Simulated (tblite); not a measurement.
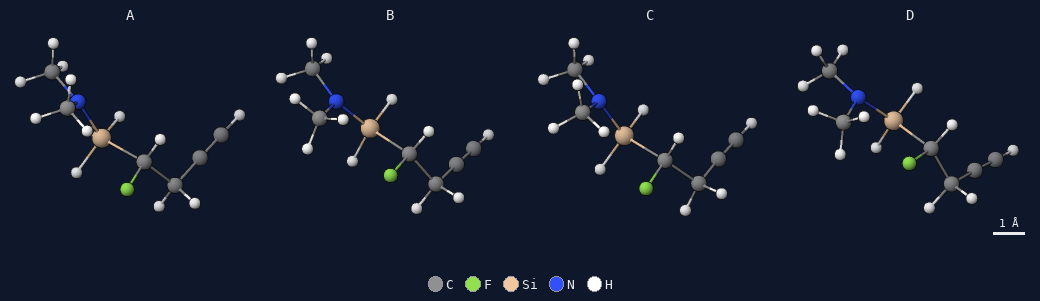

4 geometries from one relaxation of C$_{6}$H$_{12}$FNSi, in shuffled order. Style: ball-and-stick. Shown from a free direction.

All numbers below come from GFN2-xTB geometry optimisation, gas phase in tblite 0.8.0. 

Question: Put them in the order of the run, from the start to the converged end.

Answer: D, B, C, A. They are steps 0, 72, 96, 190, at +0.643 eV, +0.130 eV, +0.049 eV relative to the last. The atom that moves furthest after the best rigid fit is an H atom (1.65 Å). By element the largest moves are H 1.65 Å, C 0.96 Å, F 0.89 Å, Si 0.69 Å, N 0.20 Å. Near-neighbour distances that change, for instance: N–Si 1.762 → 1.715 Å, C–Si 1.875 → 1.918 Å, C–H 1.130 → 1.093 Å, C–C 1.494 → 1.527 Å. Bond angles that change, for instance: Si–N–C 115.6° → 123.0°, Si–C–H 106.5° → 112.7°, C–C–H 115.4° → 109.4°. Among other motions, groups turn about C–N by about 55°, C–Si by about 40°. After 190 geometry steps the energy has fallen by 0.643 eV.

Cost: a run of the GFN2-xTB geometry optimisation behind this (21 atoms in its input) took 2.2 s of wall time on one thread of Intel Xeon, with a peak memory of 0.18 GiB. The host was shared with other jobs, which can slow a run.
